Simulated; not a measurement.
**C₄H₈N₂O: single-point calculation**

- system: C₄H₈N₂O
- method: RKS PBE-D4/def2-TZVPP

The geometry comes from this level: dihedral held, the rest relaxed at PBE0-D4/def2-TZVP.

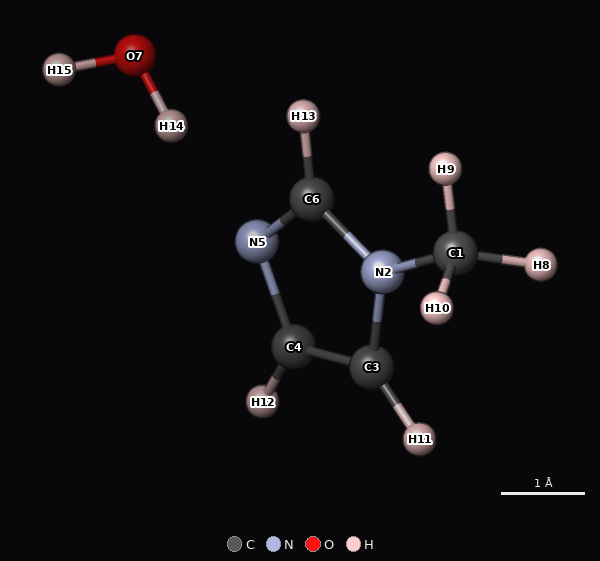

*The structure as given in the input (ball-and-stick view, seen at a tilt; atoms are numbered from 1 in the order of the input).*

Bond lengths as drawn: C–C 1.37 Å, C–H 1.08 to 1.09 Å, C–N 1.31 to 1.44 Å and H–O 0.96 to 0.98 Å.

## The input
```yaml
crystal:
  periodic: [false, false, false]
  atoms:
    - { symbol: C, position_ang: [2.5441397, -0.74167227, 0.27502368] }
    - { symbol: "N", position_ang: [1.11377779, -0.68609189, 0.11471409] }
    - { symbol: C, position_ang: [0.26467695, -1.75226102, -0.02033266] }
    - { symbol: C, position_ang: [-0.98497989, -1.21710596, -0.14619482] }
    - { symbol: "N", position_ang: [-0.91716347, 0.14512387, -0.08967954] }
    - { symbol: C, position_ang: [0.35234594, 0.42866266, 0.06622617] }
    - { symbol: O, position_ang: [-2.02136447, 2.76137241, -0.31382237] }
    - { symbol: H, position_ang: [3.00945405, -1.23422169, -0.58066876] }
    - { symbol: H, position_ang: [2.93091775, 0.27396438, 0.34502403] }
    - { symbol: H, position_ang: [2.81067921, -1.2810418, 1.18583152] }
    - { symbol: H, position_ang: [0.62029147, -2.76942785, -0.01554591] }
    - { symbol: H, position_ang: [-1.92232447, -1.73502366, -0.27465728] }
    - { symbol: H, position_ang: [0.76641299, 1.42342254, 0.14352231] }
    - { symbol: H, position_ang: [-1.82042715, 1.80668444, -0.29308031] }
    - { symbol: H, position_ang: [-2.55828514, 2.91404884, 0.4654758] }
basis:
  gaussian: { orbitals: def2-TZVPP }
hamiltonian:
  xc: pbe
  dispersion: d4
```

Launched with:
```bash
dft run input.yaml --threads 8 --pin off --max-ram 22528MiB --backend cpu --events-out ev --progress --plain --runs-dir out
```

## Output
```
Engine: dft, x86_64-unknown-linux-gnu
Functional definition: PBE
  parameter kappa = 0.804
  parameter beta = 0.06672455060314922
  exchange = pbe_x(kappa = kappa, mu = beta*pi^2/3)
  correlation = pbe_c(beta = beta)
1653 factors; their error is unknown
mean field evaluation 1: about -9279.9183 eV, gradient 9.4e1 eV
mean field evaluation 2: about -9242.8386 eV, gradient 1.6e2 eV
mean field evaluation 4: about -9297.3249 eV, gradient 1.7e1 eV
mean field evaluation 8: about -9297.9713 eV, gradient 2.0e-1 eV
mean field evaluation 16: about -9297.9415 eV, gradient 1.5e-3 eV
mean field -9297.94150759 eV, -341.6930480328 hartree, gradient 7.3e-5 eV, S^2 0.000000; 0 other end points of the search recorded, 0 dependent functions left out
reference -9297.94155570 eV, -341.6930498007 hartree; 27, 27 occupied and 302, 302 virtual orbitals, 1653 factors
Total energy: -9298.25017555 eV, -341.7043913713 hartree
```

## Key numbers

```json
{"quantity": "outcome", "value": "converged"}
{"quantity": "total energy", "value": "−9298.2502 eV"}
{"quantity": "mean-field energy", "value": "−9297.9416 eV"}
{"quantity": "SCF solution under orbital rotations", "value": "stable"}
{"quantity": "hardware", "value": "8 threads of AMD EPYC (Zen 3), 189 GiB of memory available, shared host"}
{"quantity": "wall time", "value": "7.7 s (CPU time 33 s)"}
{"quantity": "peak memory", "value": "0.48 GiB"}
```
